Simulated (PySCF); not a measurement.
# RaHO2: a changed input and its effect

System: RaHO2 (Ra(O)(OH)-), charge −1.
Method of run 1: RKS r2SCAN, Ra CRENBL with ECP78, O def2-SVP, H def2-SVP; non-relativistic Hamiltonian with a scalar-relativistic core potential; density fitting (PySCF 2.14.0).

Text and figures count atoms from 1; the logs count them from 0 in places.

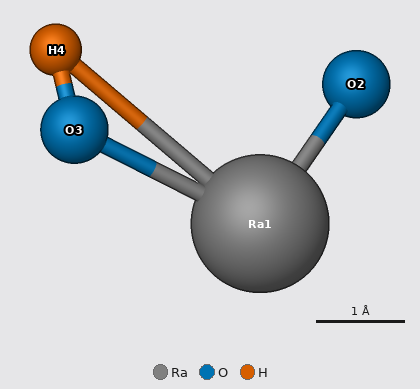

**Figure 1.** The structure (ball-and-stick view, seen at a tilt; atoms are numbered from 1 in the order of the input). Sticks mark near contacts.

## The input, run 1
```python
mol = gto.M(atom='''
Ra    -0.05278    -0.04480    -0.56384
O      1.33371     0.03637     1.16815
O     -2.29761     0.02083     0.45693
H     -2.43799     0.07679     1.40862''',
    basis={'Ra': 'CRENBL', 'O': 'def2-SVP', 'H': 'def2-SVP'},
    ecp={'Ra': 'CRENBL'},
    charge=-1, spin=0)
mf = dft.RKS(mol, xc='R2SCAN')
mf.grids.atom_grid = (75, 302)  # f atoms: at least (60, 302), unpruned
mf = mf.density_fit()  # Ra AutoAux, O def2-universal-JKFIT, H def2-universal-JKFIT
mf.conv_tol = 1e-08; mf.max_cycle = 55
mf.kernel(dm0)
```

The script is an equivalent of the set-up of the self-consistent field. The run itself was carried out by a driver, which started from the orbitals of the step before it where there was one and computed the further properties.

Command:
```bash
OMP_NUM_THREADS=2 python <driver script>
```

Hardware: 2 threads of Intel Xeon (Granite Rapids), 64 GiB of memory available, shared host.

## Output (run 1)
```
init E= -174.958450474626
  HOMO = 0.0446624043908385  LUMO = 0.0703822442389992  gap/eV = 0.69987
cycle= 1 E= -174.946677620298  delta_E= 0.0118  |g|= 0.212  |ddm|= 1.33
  HOMO = -0.0381903821474891  LUMO = 0.0626029927155756  gap/eV = 2.74273
cycle= 2 E= -174.749321108177  delta_E= 0.197  |g|= 0.892  |ddm|= 1.49
  HOMO = 0.0189928671021222  LUMO = 0.0654873762604495  gap/eV = 1.26518
cycle= 3 E= -174.949109196952  delta_E= -0.2  |g|= 0.18  |ddm|= 0.997
  HOMO = 0.0358477513035757  LUMO = 0.0679418329928545  gap/eV = 0.87332
cycle= 4 E= -174.959461091563  delta_E= -0.0104  |g|= 0.0354  |ddm|= 0.53
  HOMO = 0.0353608036377397  LUMO = 0.0673368073656491  gap/eV = 0.87011
cycle= 5 E= -174.959539464438  delta_E= -7.84e-05  |g|= 0.0308  |ddm|= 0.0519
  HOMO = 0.0340328858331739  LUMO = 0.0667537059961134  gap/eV = 0.89038
cycle= 6 E= -174.959765909615  delta_E= -0.000226  |g|= 0.0121  |ddm|= 0.037
  HOMO = 0.0334716270151378  LUMO = 0.0664903353904442  gap/eV = 0.89848
cycle= 7 E= -174.959800191824  delta_E= -3.43e-05  |g|= 0.00477  |ddm|= 0.0125
  HOMO = 0.0332349154471128  LUMO = 0.0664193406444831  gap/eV = 0.90299
cycle= 8 E= -174.959806523205  delta_E= -6.33e-06  |g|= 0.00105  |ddm|= 0.00797
  HOMO = 0.0331801205971062  LUMO = 0.0664030706692103  gap/eV = 0.90404
cycle= 9 E= -174.959806827627  delta_E= -3.04e-07  |g|= 0.0002  |ddm|= 0.00182
  HOMO = 0.0331722063425018  LUMO = 0.0664034594386251  gap/eV = 0.90427
cycle= 10 E= -174.959806838737  delta_E= -1.11e-08  |g|= 1.25e-05  |ddm|= 0.000432
  HOMO = 0.0331727758494632  LUMO = 0.0664043230710512  gap/eV = 0.90428
cycle= 11 E= -174.959806838776  delta_E= -3.92e-11  |g|= 2.68e-06  |ddm|= 5.22e-05
  HOMO = 0.0331716656479028  LUMO = 0.0664041669865263  gap/eV = 0.90430
Extra cycle  E= -174.959806838676  delta_E= 1.01e-10  |g|= 1.96e-05  |ddm|= 5.88e-05
converged SCF energy = -174.959806838676
```

For run 2 the input was changed thus:
```diff
-mf = dft.RKS(mol, xc='R2SCAN')
+mf = dft.RKS(mol, xc='PBE0')
-mf.conv_tol = 1e-08; mf.max_cycle = 55
+mf.conv_tol = 1e-09; mf.max_cycle = 55
```

Predict how the results change.

The total energies belong to different methods, so their difference says nothing on which is more stable or more accurate. The largest force goes from 0.438 to 0.024 eV/Å. The HOMO goes from 0.90 to 0.19 eV. The LUMO goes from 1.81 to 2.11 eV. The functional changes from r2SCAN to PBE0. Exact exchange removes part of the self-interaction error of semilocal functionals, which pushes filled and empty levels apart. The SCF takes 5 iterations against 11. On the same kind of shared host run 2 took about 2.1 times as long.

## Output (run 2)
```
init E= -174.855402961071
  HOMO = 0.0070633756564736  LUMO = 0.0773981290358997  gap/eV = 1.91391
cycle= 1 E= -174.855403359592  delta_E= -3.99e-07  |g|= 0.000171  |ddm|= 0.00147
  HOMO = 0.00699985630695441  LUMO = 0.0773904369366979  gap/eV = 1.91543
cycle= 2 E= -174.855403238968  delta_E= 1.21e-07  |g|= 0.000726  |ddm|= 0.00116
  HOMO = 0.00705422627365534  LUMO = 0.0773946145900752  gap/eV = 1.91406
cycle= 3 E= -174.855403367654  delta_E= -1.29e-07  |g|= 3.84e-05  |ddm|= 0.00097
  HOMO = 0.00705241619483166  LUMO = 0.0773948012752663  gap/eV = 1.91411
cycle= 4 E= -174.855403367823  delta_E= -1.7e-10  |g|= 3.72e-05  |ddm|= 0.00013
  HOMO = 0.00705327223139468  LUMO = 0.0773948286153104  gap/eV = 1.91409
cycle= 5 E= -174.85540336815  delta_E= -3.27e-10  |g|= 6.04e-06  |ddm|= 8.25e-05
  HOMO = 0.00705314116203299  LUMO = 0.0773946604854739  gap/eV = 1.91409
Extra cycle  E= -174.855403368158  delta_E= -8.16e-12  |g|= 9.88e-06  |ddm|= 3.25e-05
converged SCF energy = -174.855403368158
```

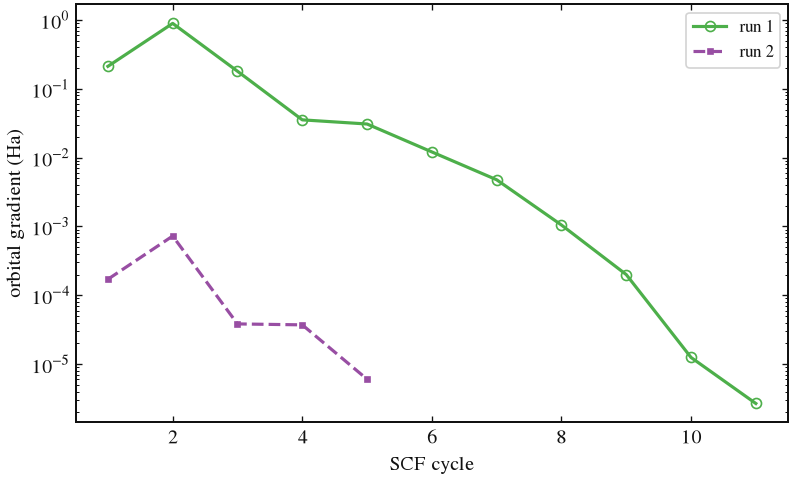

**Figure 2.** Convergence of the two runs: orbital gradient against the SCF cycle. Run 1 takes 11 cycles in all, and run 2 takes 5.

## The two runs side by side

| quantity | run 1 | run 2 |
| --- | --- | --- |
| outcome | converged | converged |
| total energy (hartree) | −174.959807 | −174.855403 |
| HOMO (eV) | 0.90 | 0.19 |
| LUMO (eV) | 1.81 | 2.11 |
| largest force (eV/Å) | 0.438 | 0.024 |
| SCF iterations | 11 | 5 |
| basis functions | 73 | 73 |
| wall time (shared host) | 2.7 s | 5.6 s |

For both runs: The highest filled orbital lies above zero: either the extra electron isn't bound at this level, or the self-interaction error of the functional lifts the level.
